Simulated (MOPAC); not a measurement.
# C7H16 (3-methylhexane): PM7 (COSMO benzene)

What is the energy difference between two shapes of C7H16 (3-methylhexane) at PM7 (COSMO benzene)? 

The calculation is run with MOPAC 23.2.5.

4 further runs of the same task are left out: 4 set aside as unsound or not needed.

## Step 1: The structure to begin with

The species is C7H16 (23 atoms), meant as a singlet with charge 0. SMILES: `CCCC(C)CC`. The shape is that of a PBE0-D4/def2-TZVP optimisation. This is one conformer, not always the lowest.

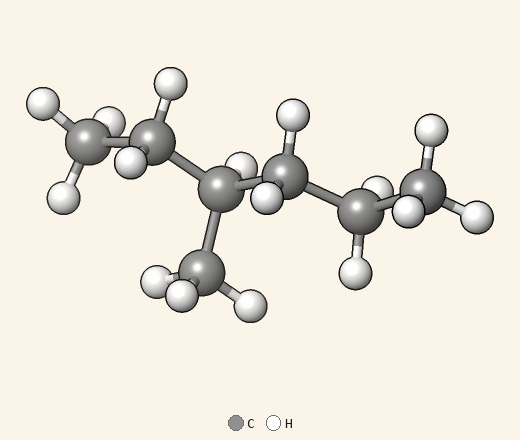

The structure, seen from a chosen angle (carbon grey, hydrogen white).

## Step 2: Energy and forces at PM7 (COSMO benzene)

File job.mop:

```
pm7 shift=-20 precise xyz gradients bonds eps=2.27 singlet charge=0 1scf itry=100 aux(precision=9) threads=1
C7H16
CCCC(C)CC
C     -3.173500     0.958000    -0.294700
C     -2.045200    -0.042100    -0.109400
C     -0.678100     0.622200    -0.074600
C      0.496000    -0.310200     0.212400
C      0.664200    -1.360400    -0.877100
C      1.771600     0.506000     0.413500
C      2.974800    -0.293900     0.883200
H     -3.188900     1.690100     0.517700
H     -3.058500     1.510800    -1.231500
H     -4.148700     0.466000    -0.317600
H     -2.197200    -0.600000     0.822300
H     -2.084000    -0.780800    -0.915900
H     -0.693000     1.409000     0.690100
H     -0.499700     1.135500    -1.029400
H      0.283900    -0.830800     1.157900
H     -0.234300    -1.968600    -0.995500
H      0.873200    -0.882300    -1.840200
H      1.488000    -2.042200    -0.658000
H      2.013300     1.018600    -0.526300
H      1.563200     1.297000     1.142700
H      3.296200    -1.027100     0.140500
H      3.826700     0.360300     1.082800
H      2.750000    -0.835000     1.807200
```

The run is started by

```console
$ mopac job.mop
```

job.out:

```text
MOPAC v23.2.5
PM7 CALCULATION RESULTS
[...]
           Empirical Formula: C7 H16  =    23 atoms
      MOLECULAR POINT GROUP   :   C1
[...]
     SCF FIELD WAS ACHIEVED
[...]
          FINAL HEAT OF FORMATION =        -41.89931 KCAL/MOL =    -175.30671 KJ/MOL
          VAN DER WAALS AREA      =        169.21 SQUARE ANGSTROMS
          DIELECTRIC ENERGY       =         -0.02394 EV
          COSMO AREA              =        169.21 SQUARE ANGSTROMS
          COSMO VOLUME            =        165.10 CUBIC ANGSTROMS
          GRADIENT NORM           =         41.09292          =       8.56847 PER ATOM
          IONIZATION POTENTIAL    =         10.988891 EV
          HOMO LUMO ENERGIES (EV) =        -10.989  3.999
          NO. OF FILLED LEVELS    =         22
          MOLECULAR WEIGHT        =        100.2034         POINT GROUP:  C1
[...]
                             CARTESIAN COORDINATES
   1    C       -3.173500000     0.958000000    -0.294700000
   2    C       -2.045200000    -0.042100000    -0.109400000
   3    C       -0.678100000     0.622200000    -0.074600000
   4    C        0.496000000    -0.310200000     0.212400000
   5    C        0.664200000    -1.360400000    -0.877100000
   6    C        1.771600000     0.506000000     0.413500000
   7    C        2.974800000    -0.293900000     0.883200000
   8    H       -3.188900000     1.690100000     0.517700000
   9    H       -3.058500000     1.510800000    -1.231500000
  10    H       -4.148700000     0.466000000    -0.317600000
  11    H       -2.197200000    -0.600000000     0.822300000
  12    H       -2.084000000    -0.780800000    -0.915900000
  13    H       -0.693000000     1.409000000     0.690100000
[...]
              NET ATOMIC CHARGES AND DIPOLE CONTRIBUTIONS
  ATOM NO.   TYPE          CHARGE      No. of ELECS.   s-Pop       p-Pop
    1          C          -0.444887        4.4449     1.05016     3.39473
    2          C          -0.253277        4.2533     1.04726     3.20602
    3          C          -0.297299        4.2973     1.05626     3.24104
    4          C          -0.086294        4.0863     1.05075     3.03554
    5          C          -0.453584        4.4536     1.05270     3.40089
    6          C          -0.273062        4.2731     1.05237     3.22069
    7          C          -0.439633        4.4396     1.04914     3.39049
    8          H           0.144360        0.8556     0.85564
    9          H           0.144546        0.8555     0.85545
   10          H           0.143000        0.8570     0.85700
   11          H           0.135053        0.8649     0.86495
   12          H           0.136535        0.8635     0.86346
[...]
 DIPOLE           X         Y         Z       TOTAL
 POINT-CHG.     0.011     0.055     0.042     0.070
 HYBRID         0.018     0.025    -0.078     0.084
 SUM            0.029     0.080    -0.036     0.093
[...]
 * JOB ENDED NORMALLY *
[...]
```

Run time: 0.06 s. Hardware: 1 thread of Arm Neoverse N1, shared host.

## Step 3: The distorted shape at the same level

File run.mop:

```
PM7 GRADIENTS 1SCF BONDS PRECISE XYZ SHIFT=-20 ITRY=100 EPS=2.27 AUX(PRECISION=6) T=10M THREADS=1

CCCC(C)CC
C     -3.173210     0.973647    -0.287584
C     -2.065187    -0.046868    -0.095482
C     -0.666186     0.627696    -0.097857
C      0.505734    -0.273438     0.200563
C      0.652448    -1.335447    -0.872488
C      1.803547     0.495396     0.424814
C      2.985405    -0.280851     0.894942
H     -3.183191     1.689927     0.543544
H     -3.075026     1.509982    -1.227357
H     -4.115653     0.446676    -0.340019
H     -2.179463    -0.619412     0.812364
H     -2.088949    -0.780953    -0.871324
H     -0.721501     1.380030     0.683345
H     -0.516302     1.118790    -1.005654
H      0.280790    -0.834037     1.146265
H     -0.233726    -1.998560    -0.947011
H      0.883712    -0.873294    -1.835166
H      1.436414    -2.038274    -0.639179
H      2.030124     1.042230    -0.532303
H      1.560129     1.291393     1.123249
H      3.323901    -1.010536     0.147056
H      3.833698     0.309176     1.081942
H      2.765427    -0.812738     1.781564
```

The run is started by

```console
$ mopac run.mop
```

run.out, shortened:

```text
MOPAC v23.2.5
PM7 CALCULATION RESULTS
[...]
           Empirical Formula: C7 H16  =    23 atoms
      MOLECULAR POINT GROUP   :   C1
[...]
     SCF FIELD WAS ACHIEVED
[...]
          FINAL HEAT OF FORMATION =        -35.02681 KCAL/MOL =    -146.55219 KJ/MOL
          VAN DER WAALS AREA      =        168.98 SQUARE ANGSTROMS
          DIELECTRIC ENERGY       =         -0.02367 EV
          COSMO AREA              =        168.98 SQUARE ANGSTROMS
          COSMO VOLUME            =        164.64 CUBIC ANGSTROMS
          GRADIENT NORM           =        114.09351          =       23.79014 PER ATOM
          IONIZATION POTENTIAL    =         10.900588 EV
          HOMO LUMO ENERGIES (EV) =        -10.901  3.929
          NO. OF FILLED LEVELS    =         22
          MOLECULAR WEIGHT        =        100.2034         POINT GROUP:  C1
[...]
                             CARTESIAN COORDINATES
   1    C       -3.173210000     0.973647000    -0.287584000
   2    C       -2.065187000    -0.046868000    -0.095482000
   3    C       -0.666186000     0.627696000    -0.097857000
[...]
              NET ATOMIC CHARGES AND DIPOLE CONTRIBUTIONS
  ATOM NO.   TYPE          CHARGE      No. of ELECS.   s-Pop       p-Pop
    1          C          -0.441423        4.4414     1.04869     3.39274
    2          C          -0.253587        4.2536     1.04664     3.20695
    3          C          -0.295139        4.2951     1.04932     3.24582
    4          C          -0.090913        4.0909     1.04800     3.04291
    5          C          -0.457009        4.4570     1.05141     3.40559
    6          C          -0.272154        4.2722     1.04559     3.22656
    7          C          -0.440690        4.4407     1.03249     3.40820
    8          H           0.147410        0.8526     0.85259
    9          H           0.145317        0.8547     0.85468
   10          H           0.142465        0.8575     0.85753
   11          H           0.134064        0.8659     0.86594
   12          H           0.133562        0.8664     0.86644
[...]
 DIPOLE           X         Y         Z       TOTAL
 POINT-CHG.    -0.052    -0.049     0.066     0.097
 HYBRID         0.053    -0.090    -0.075     0.129
 SUM            0.001    -0.139    -0.009     0.139
[...]
 * JOB ENDED NORMALLY *
[...]
```

Run time: 0.06 s. Hardware: 1 thread of Arm Neoverse N1, shared host.

## Step 4: Summary of results

At PM7 (COSMO benzene):

```
                                                  quantity           value
                                first shape: dipole moment          0.09 D
                                  first shape: HOMO energy       -10.99 eV
                                  first shape: LUMO energy         4.00 eV
                                first shape: HOMO–LUMO gap        14.99 eV
    first shape: heat of formation at this unrelaxed shape  -41.9 kcal/mol
                     first shape: largest force on an atom      0.746 eV/Å
                            distorted shape: dipole moment          0.14 D
                              distorted shape: HOMO energy       -10.90 eV
                              distorted shape: LUMO energy         3.93 eV
                            distorted shape: HOMO–LUMO gap        14.83 eV
distorted shape: heat of formation at this unrelaxed shape  -35.0 kcal/mol
                 distorted shape: largest force on an atom      2.088 eV/Å
                    energy change with the atoms displaced        0.298 eV
```

In words: With the atoms displaced the energy rises by 0.30 eV (28.8 kJ/mol). The first shape isn't relaxed at this level, so the change isn't measured from a minimum. The largest force (first shape) is 0.75 eV/Å: the shape isn't a stationary point for this species at this level.
